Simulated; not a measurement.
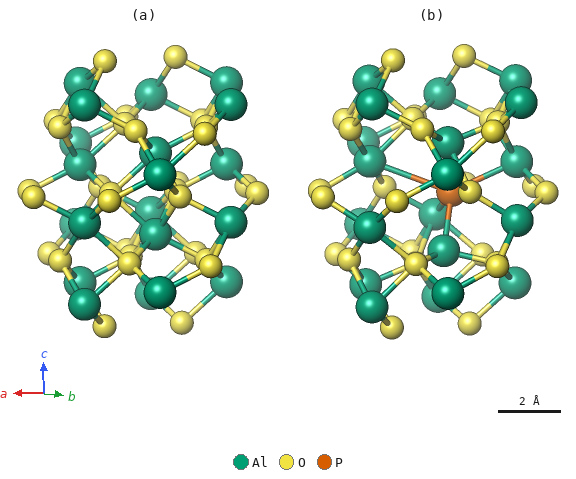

Left: perfect Al$_{2}$O$_{3}$. Right: the same region with a pair of point defects, after relaxing the atoms in a supercell of 120 sites. The picture is a ball-and-stick view of the atoms within 4.6 Å of one point, seen from a free direction.

These are results of DFT, PBEsol, PAW, plane waves, not measurements. Set-up: plane-wave cutoff 420 eV; k-point mesh 1 × 1 × 1; mesh shifted by (0.25, 0.25, 0.25); collinear spin. Fermi-Dirac smearing of 0.01 eV. A uniform background neutralises the charged cell. The axes drawn are those of the host's conventional cell.

> What kind of defect was made?

An oxygen atom is replaced by phosphorus and an oxygen atom is taken out (a vacancy), the two sites 2.5 Å apart.

The charge state of the cell is +1.

> What does the relaxation do around it?

In the host the O atom has 4 Al at 1.86 to 1.97 Å; the P atom ends with 4 Al at 2.14 to 2.35 Å, 1 O at 2.57 Å. Around the empty O site the host had 4 Al at 1.86 to 1.97 Å; after relaxation the nearest atoms are 3 Al at 1.98 to 2.32 Å, 1 P at 2.11 Å. Of the host's atoms, an aluminium atom moves furthest from its site, by 0.55 Å. The P atom itself moves 0.44 Å from where it was put. The cell ends without a net magnetic moment.

Limits of the set-up: the cell is charged, on a uniform background, and energies carry no finite-size correction.

Run time: the PBEsol relaxation behind this (119 atoms in its input) took 13 s of wall time on one NVIDIA GB200 GPU, with 8 threads of Arm Neoverse V2. Command: `dft run in.yaml --threads 8 --pin off --max-ram 118750MiB --runs-dir r --events-out ev --progress --plain --backend cuda --devices 0, --max-vram 170GiB`. The machine was shared, and the program was a development build.
